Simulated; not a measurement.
**r2SCAN/6-31G(d) (spherical functions) run of C6H4F2 (SMILES Fc1cccc(F)c1)**

Aim: the electronic atomisation energy of C6H4F2 at r2SCAN/6-31G* (spherical functions), from 4 runs. 

Program for the calculation: unnamed code.

33 further runs of the same task are left out: 33 set aside as unsound or not needed. Runs told in other sessions of the task aren't counted.

## 1. The molecule

C6H4F2: 12 atoms, total charge 0, spin state singlet. As SMILES, `Fc1cccc(F)c1`. Geometry: relaxed at PBE0-D4/def2-TZVP.

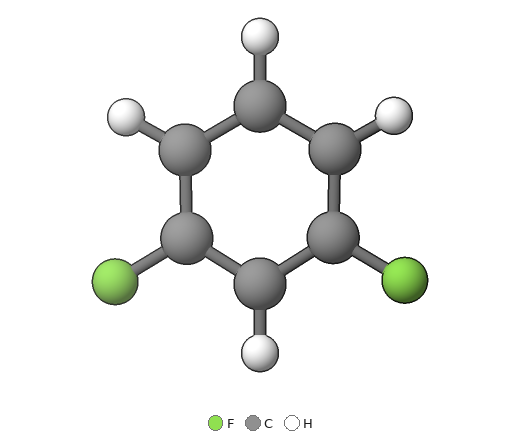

The structure, seen from a chosen angle (fluorine green, carbon grey, hydrogen white).

## 2. A single-point energy at r2SCAN/6-31G(d) (spherical functions)

File molecule.yaml:

```yaml
crystal:
  periodic: [false, false, false]
  atoms:
    - {symbol: F, position_ang: [0.619220, -1.614780, 2.055810]}
    - {symbol: C, position_ang: [0.322940, -0.807060, 1.033310]}
    - {symbol: C, position_ang: [1.302290, 0.029170, 0.533120]}
    - {symbol: C, position_ang: [0.976280, 0.860160, -0.528010]}
    - {symbol: C, position_ang: [-0.297180, 0.856390, -1.076710]}
    - {symbol: C, position_ang: [-1.238430, 0.000440, -0.538180]}
    - {symbol: F, position_ang: [-2.470910, -0.016650, -1.054340]}
    - {symbol: C, position_ang: [-0.958450, -0.844460, 0.518360]}
    - {symbol: H, position_ang: [2.291500, 0.021050, 0.971580]}
    - {symbol: H, position_ang: [1.729470, 1.523770, -0.935360]}
    - {symbol: H, position_ang: [-0.566230, 1.499010, -1.904650]}
    - {symbol: H, position_ang: [-1.710490, -1.507050, 0.925080]}
basis:
  gaussian: {orbitals: 6-31G_st_-spherical.json}
hamiltonian: {xc: {name: r2SCAN}}
accuracy: high
output: {orbitals: {seedname: orbitals}}
```

The basis set 6-31G* is read from a file made from the Basis Set Exchange's data (not shown).

Run with:

```bash
$ dft run molecule.yaml --threads 1 --pin off --max-ram 3480MiB --events-out events.jsonl --progress --plain --runs-dir runs
```

The program printed:

```text
Warning: RAYON_NUM_THREADS=1 ignored (pool sized by the plan → 1); use --threads N
Functional definition: r2SCAN
  name "r2SCAN"
  parameter k0 = 0.174
  parameter k1 = 0.065
  parameter a1 = 4.9479
  exchange = r2scan_x(k0 = k0, k1 = k1, a1 = a1)
  correlation = r2scan_c
2915 factors; integrals over basis functions are off by at most 1.2e-8 eV
mean field evaluation 1: about -11707.8826 eV, gradient 5.1e1 eV
mean field evaluation 2: about -11704.4763 eV, gradient 6.2e1 eV
mean field evaluation 4: about -11714.2973 eV, gradient 4.2e0 eV
mean field evaluation 8: about -11714.3398 eV, gradient 4.9e-1 eV
mean field evaluation 16: about -11714.3403 eV, gradient 4.1e-5 eV
mean field -11714.34029444 eV, -430.4940655558 hartree, gradient 1.2e-8 eV, S^2 0.000000; 0 other end points of the search recorded, 0 dependent functions left out
reference -11714.34029493 eV, -430.4940655735 hartree; 29, 29 occupied and 91, 91 virtual orbitals, 2915 factors
Total energy: -11714.34029493 eV, -430.4940655735 hartree
```

It took 26 s on 1 thread of Arm Neoverse V2, shared host; peak memory 0.48 GiB.

## 3. The C atom

File run.yaml:

```yaml
basis:
  gaussian:
    orbitals: 6-31G_st_-spherical.json
crystal:
  periodic: [false, false, false]
  atoms:
    - {symbol: C, position_ang: [0.000000, 0.000000, 0.000000]}
magnetization:
  spin_polarized: true
  initial_magnetization: 2
hamiltonian:
  xc: r2scan
accuracy: high
```

The basis set 6-31G* is read from a file made from the Basis Set Exchange's data (not shown).

Run with:

```bash
$ dft run run.yaml --threads 1 --pin off --max-ram 3480MiB --events-out events.jsonl --progress --plain --runs-dir runs
```

The program printed:

```text
Warning: RAYON_NUM_THREADS=1 ignored (pool sized by the plan → 1); use --threads N
Functional definition: r2SCAN
  name "r2SCAN"
  parameter k0 = 0.174
  parameter k1 = 0.065
  parameter a1 = 4.9479
  exchange = r2scan_x(k0 = k0, k1 = k1, a1 = a1)
  correlation = r2scan_c
96 factors; integrals over basis functions are off by at most 1.1e-9 eV
mean field evaluation 1: about -1029.0211 eV, gradient 4.2e0 eV
mean field evaluation 2: about -1029.1061 eV, gradient 1.1e0 eV
mean field evaluation 4: about -1029.1144 eV, gradient 2.7e-3 eV
mean field evaluation 8: about -1029.1129 eV, gradient 3.1e-4 eV
mean field evaluation 16: about -1029.1128 eV, gradient 1.3e-1 eV
mean field -1029.11292716 eV, -37.8192025152 hartree, gradient 5.3e-8 eV, S^2 2.003520; 1 other end points of the search recorded, 0 dependent functions left out
reference -1029.11292771 eV, -37.8192025357 hartree; 4, 2 occupied and 10, 12 virtual orbitals, 96 factors
Total energy: -1029.11292771 eV, -37.8192025357 hartree
```

Wall time 1 s (1 thread of Arm Neoverse V2, shared host).

## 4. The F atom

File molecule.yaml:

```yaml
crystal:
  periodic: [false, false, false]
  atoms:
    - symbol: F
      position_ang: [0.000000, 0.000000, 0.000000]
basis:
  gaussian:
    orbitals: 6-31G_st_-spherical.json
magnetization:
  spin_polarized: true
  initial_magnetization: 1
hamiltonian:
  xc: {name: r2SCAN}
accuracy: high
```

The basis set 6-31G* is read from a file made from the Basis Set Exchange's data (not shown).

Run the same way, it converges to -99.67359 Eh (log not shown).

## 5. The H atom, same level

File input.yaml:

```yaml
crystal:
  periodic: [false, false, false]
  atoms:
    - {symbol: H, position_ang: [0.000000, 0.000000, 0.000000]}
basis:
  gaussian:
    orbitals: "6-31G*"
magnetization:
  spin_polarized: true
  initial_magnetization: 1
hamiltonian:
  xc: {name: r2SCAN}
accuracy: high
```

Run the same way, it converges to -0.49823 Eh (log not shown).

## 6. Results

Level: r2SCAN/6-31G* (spherical functions).

| quantity | value |
| --- | --- |
| molecule: total energy | -430.49407 Eh |
| molecule: HOMO energy | -6.16 eV |
| molecule: LUMO energy | -0.95 eV |
| molecule: HOMO–LUMO gap | 5.21 eV |
| C atom: total energy | -37.81920 Eh |
| C atom: ⟨S²⟩ | 2.004 |
| F atom: total energy | -99.67359 Eh |
| F atom: ⟨S²⟩ | 0.752 |
| H atom: total energy | -0.49823 Eh |
| H atom: ⟨S²⟩ | 0.750 |
| electronic atomisation energy | 60.920 eV |

In words: Taking the molecule apart into free atoms costs 60.92 eV (1405 kcal/mol), before zero-point energy and without spin-orbit coupling.
